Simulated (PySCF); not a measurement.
Input file:

```
{"job": {"kind": "uv", "xc": "PBE0", "basis": "def2-SVPD", "ip": false, "nstates": 10}, "charge": 0, "multiplicity": 1}
In    -1.287782     0.387301    -0.988806
Cl    -1.774107     2.267334    -2.301216
Cl    -2.597244    -1.529461    -0.691472
N      0.788260    -0.229350    -1.352782
C      1.041119    -1.637584    -1.681852
In     1.465216     0.494436     0.610267
Cl     2.765709     2.415417     0.288545
Cl     2.008828    -1.330244     1.977273
N     -0.616492     1.088196     0.982027
C     -1.285925     0.533847     2.165028
H      1.187221     0.372588    -2.076475
H      0.578204    -1.918572    -2.641062
H      2.120230    -1.849806    -1.743071
H      0.615939    -2.285767    -0.903040
H     -0.673364     2.108810     0.997094
H     -1.231804    -0.563449     2.145240
H     -0.809963     0.877470     3.096946
H     -2.350384     0.815764     2.195088
```

Command:

```sh
OMP_NUM_THREADS=1 python probes_run.py task.json out
```

Geometry: PBE0-D3(BJ)/def2-SVP; core potentials replace the inner electrons of In.

Method: PBE0/def2-SVPD, SCF density, gas phase, scalar-relativistic core potentials on the heavy atoms (PySCF).

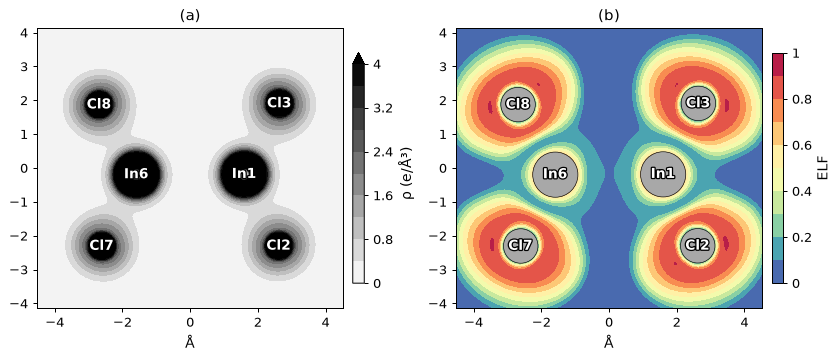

C2H8Cl4In2N2. (a) electron density; (b) electron localisation function on the plane of atoms Cl2, In1 and Cl3. Grey discs cover the atomic cores in the ELF map.

> What do the fields say about this system?

The plane passes through In and Cl nuclei. In–Cl (2.34 Å): ρ at the midpoint is about 0.52 e/Å³; the ELF peaks at about 0.80 in the valence shell of Cl, 0.8 Å from its nucleus, and drops to about 0.15 between the two atoms. The ELF also peaks beside Cl7, Cl2, Cl8 and Cl3, away from the bonds: lone-pair regions.

Cost: the TDDFT PBE0/def2-SVPD run behind this (18 atoms in its input) took 2.9 min on one thread of Arm Neoverse V2, with a peak memory of 1.6 GiB. The host was shared with other jobs.
